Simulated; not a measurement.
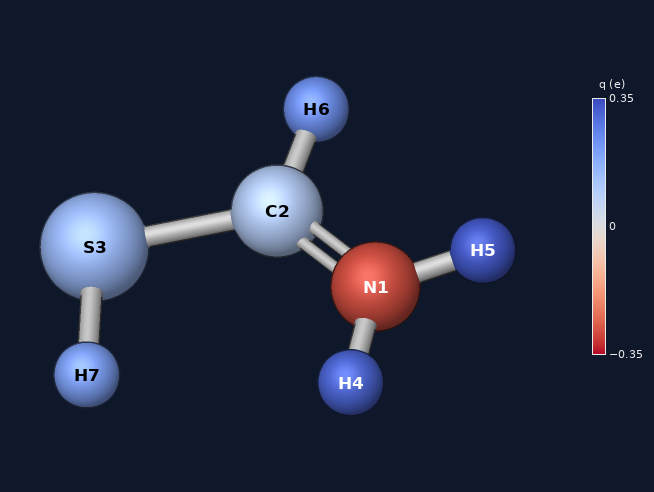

Atoms are coloured by their Mulliken charges. The species has charge +1 and is a spin singlet. Computed geometry: PBE0-D4/def2-TZVP optimisation. No frequency run is at hand to confirm it as a minimum. Properties computed with RKS PBE0-D4/def2-TZVP.

### Which atom carries the highest charge (most positive or least negative)?

H5 (0.32 e).

### And the lowest?

N1 (−0.28 e).

List the Mulliken charges.

```json
{"atom": "N1", "value (e)": "−0.28"}
{"atom": "C2", "value (e)": "0.09"}
{"atom": "S3", "value (e)": "0.14"}
{"atom": "H4", "value (e)": "0.31"}
{"atom": "H5", "value (e)": "0.32"}
{"atom": "H6", "value (e)": "0.23"}
{"atom": "H7", "value (e)": "0.20"}
```

Mulliken values depend strongly on the basis set and can even reverse the polarity of a bond.

The PBE0-D4/def2-TZVP relaxation behind this (7 atoms in its input) took 14 s (wall time) on 2 threads of Arm Neoverse V1. The host was shared with other jobs. The program was a development build.
